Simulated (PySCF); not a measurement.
**Pd³⁺: atomic calculation**

System: Pd³⁺, configuration 1s2 2s2 2p6 3s2 3p6 3d10 4s2 4p6 4d7, multiplicity 4.
Method: unrestricted B97-3, aug-cc-pwCVDZ-PP with ECP28, scalar-relativistic core potential (PySCF).

The input:
```python
from pyscf import gto, scf, dft, mp, cc
mol = gto.M(atom="Pd 0 0 0", charge=3, spin=3, symmetry="D2h",
            basis="aug-cc-pwCVDZ-PP",
            ecp="aug-cc-pwCVDZ-PP")
mf = dft.UKS(mol, xc="HYB_GGA_XC_B97_3")
mf.irrep_nelec = {'Ag': (3, 2), 'B1g': (1, 1), 'B2g': (1, 0), 'B3g': (1, 0), 'B1u': (1, 1), 'B2u': (1, 1), 'B3u': (1, 1)}
mf.kernel()
```

The script is an equivalent of what the driver set up; the driver started from orbitals of its own, so the log can be shorter than this script's would be, and it computed the properties (radii, ⟨L²⟩, response) afterwards. It held the occupations shell by shell, which the script's counts by irreducible representation don't always enforce.

Hardware: 1 CPU thread, shared host.

Log (extracts):
```
damping factor = 0
level_shift factor = 0
DIIS = <class 'pyscf.scf.diis.CDIIS'>
diis_start_cycle = 1
diis_space = 10
diis_damp = 0
SCF conv_tol = 1e-09
SCF conv_tol_grad = None
number electrons alpha = 9  beta = 6
XC functionals = HYB_GGA_XC_B97_3
    T. W. Keal and D. J. Tozer.,  J. Chem. Phys. 123, 121103 (2005)
cycle= 1 E= -125.241288542742  delta_E= -0.00311  |g|= 0.00987  |ddm|= 0.14
cycle= 2 E= -125.241308362789  delta_E= -1.98e-05  |g|= 0.00383  |ddm|= 0.014
cycle= 3 E= -125.24131121192  delta_E= -2.85e-06  |g|= 0.00104  |ddm|= 0.00411
cycle= 4 E= -125.241311440055  delta_E= -2.28e-07  |g|= 2.1e-05  |ddm|= 0.00097
cycle= 5 E= -125.241311440254  delta_E= -2e-10  |g|= 1.11e-06  |ddm|= 3.01e-05
converged SCF energy = -125.241311440254  <S^2> = 3.7513123  2S+1 = 4.0006561
```

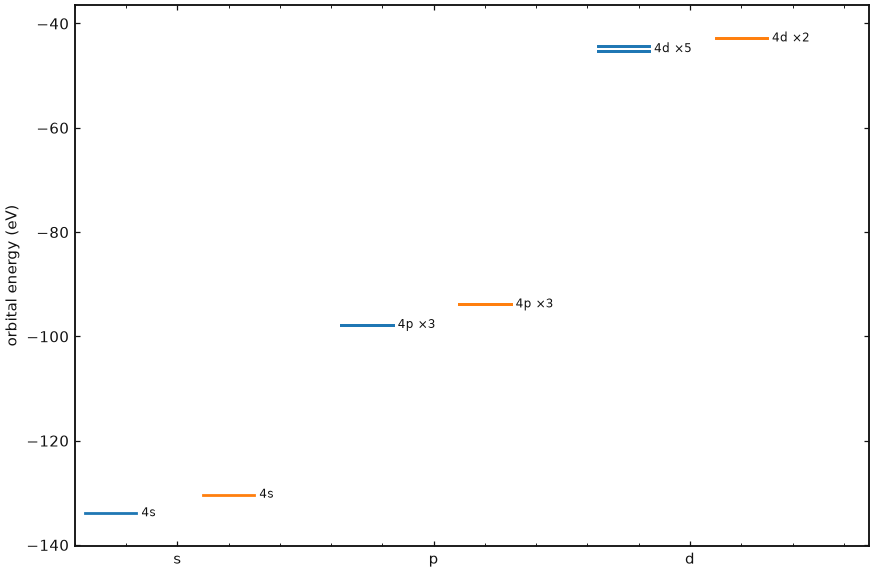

Figure 1. Orbital energies of the mean field, from the top down to −133.9 eV, by angular momentum, α spin at the left of each column and β at the right; ×n counts the orbitals under one label. The highest filled orbital is 4d β at −42.8 eV, the lowest empty one d β at −37.3 eV.

Summary:

| quantity | value |
| --- | --- |
| outcome | converged |
| total energy (valence electrons, under a core potential) | −125.241311 hartree |
| ⟨S²⟩ | 3.751 |
| ⟨L²⟩ | 12.01 |
| SCF iterations | 5 |
| CPU time | 0.93 s (integrals apart) |
